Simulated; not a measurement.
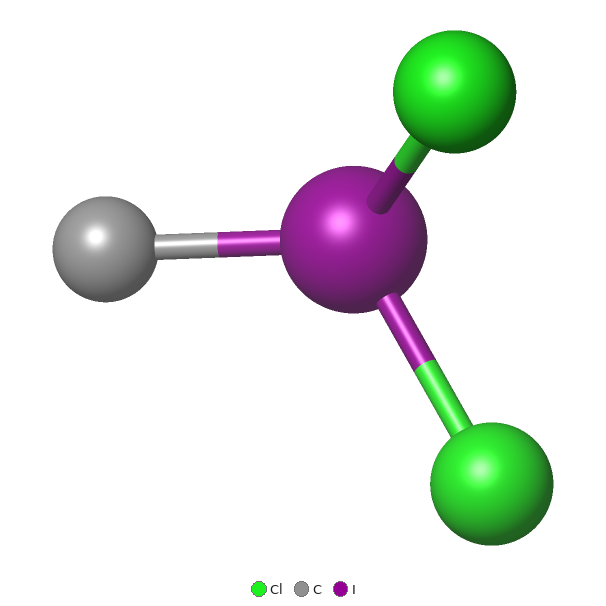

Charge +1, singlet. The computed structure is the end point of a PBE0-D4/def2-TZVP optimisation. No frequency run is at hand to confirm it as a minimum. Level of theory: RKS PBE0-D4/def2-TZVPP, core potentials on I.

Question: Give the HOMO energy (Kohn–Sham orbital) at this level.

Answer: −13.63 eV.

Question: Give the LUMO energy (Kohn–Sham orbital) at this level.

Answer: −11.51 eV.

Time and hardware: the PBE0-D4/def2-TZVPP run behind this (4 atoms in its input) took 3.9 s on 2 threads of AMD EPYC 7R13. The host was shared with other jobs. The program was a development build.
